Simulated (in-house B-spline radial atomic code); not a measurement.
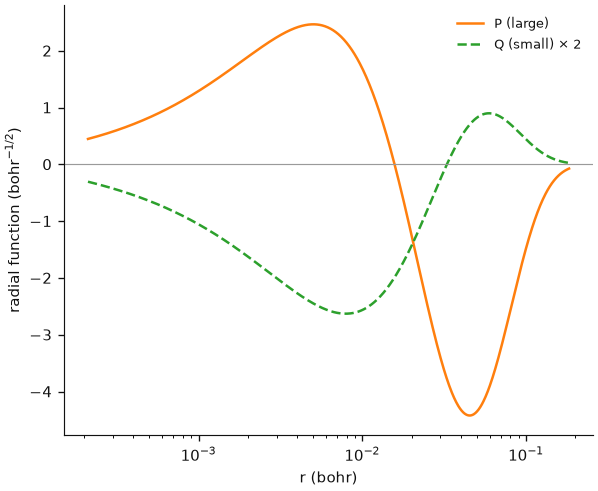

The Am⁸⁹⁺ ion in the configuration [He] 2s2 2p2 (open shells shared over both j by 2j + 1). The calculation used an in-house B-spline radial code at this level: Dirac-Hartree-Fock, average of configuration, Fermi nucleus, basis-set limit.

```
Z = 95
electrons = 6.0
configuration = 1s2 2s2 2p2
hamiltonian = dirac
method = hf
spin_polarised = False
nucleus = fermi
rms_radius = 5.9048
mass_number = 243
atomic_mass = 243.061379889
speed_of_light = 137.035999084
```

The plot shows the large and small radial components of the 2s1/2 spinor.

**Describe it and give its main numbers.**

The spinor has κ = −1: the large component has l = 0 and 1 radial node (r = 0.0157 bohr), the small one has l = 1. The small component carries 3.4 % of the norm; ⟨r⟩ = 0.0523 bohr and the eigenvalue is −34.28 keV.

Cost: the run behind this needed 0.16 s (wall time) on one thread (processor not recorded).
